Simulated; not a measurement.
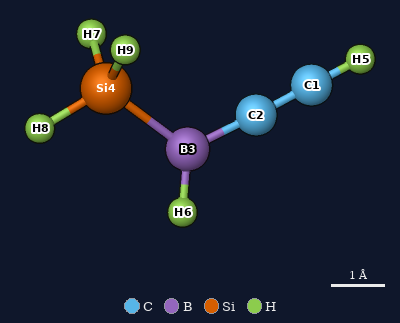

This is the input geometry for a relaxation of C$_{2}$H$_{5}$BSi. Style: ball-and-stick. Shown at a tilt.

The start comes from PBE-D4/def2-SVP.

Theory: RKS PBE0-D4/def2-TZVP.

Input file:
```yaml
crystal:
  periodic: [false, false, false]
  atoms:
    - {symbol: C, position_ang: [0.235310, 2.520369, -0.299603]}
    - {symbol: C, position_ang: [0.538706, 1.354181, -0.026427]}
    - {symbol: B, position_ang: [0.858860, -0.078955, 0.292989]}
    - {symbol: Si, position_ang: [-0.567453, -1.492850, 0.017746]}
    - {symbol: H, position_ang: [-0.022221, 3.545081, -0.536391]}
    - {symbol: H, position_ang: [1.965257, -0.360504, 0.716549]}
    - {symbol: H, position_ang: [-1.060645, -1.457267, -1.408658]}
    - {symbol: H, position_ang: [-0.107405, -2.893309, 0.324403]}
    - {symbol: H, position_ang: [-1.751908, -1.183047, 0.902393]}
basis:
  gaussian: {orbitals: def2-TZVP}
hamiltonian: {xc: pbe0, dispersion: d4}
relax: {f_tol: 0.005, max_steps: 150}
```

Run as
```bash
dft run in.yaml --threads 2 --pin off --events-out ev --progress --plain --max-ram 4352MiB
```

Question: Predict the outcome.

Answer: The energy falls by 4.97 kJ/mol in 3 geometry steps. Largest force component: 1.9 eV/Å at the start, 0.0032 eV/Å at the end. The largest move after the best rigid fit is that of H5, 0.046 Å. By element the largest moves are H 0.046 Å, C 0.030 Å, Si 0.012 Å, B 0.007 Å. Near-neighbour distances that change, for instance: C1–C2 1.236 → 1.211 Å, B3–H6 1.218 → 1.195 Å, Si4–H7 1.510 → 1.490 Å, C1–H5 1.083 → 1.066 Å.

The structure at the end:

```xyz
9

C     0.2366    2.4910   -0.2959
C     0.5343    1.3480   -0.0273
B     0.8523   -0.0782    0.2914
Si   -0.5713   -1.4820    0.0155
H    -0.0167    3.4996   -0.5296
H     1.9405   -0.3443    0.7084
H    -1.0492   -1.4436   -1.3955
H    -0.1048   -2.8615    0.3180
H    -1.7332   -1.1753    0.8979
```

Time and hardware: the PBE0-D4/def2-TZVP relaxation behind this (9 atoms in its input) needed 13 s (wall time) on 2 threads of Arm Neoverse V2. The host was shared, so the time is rough. The program was a development build.
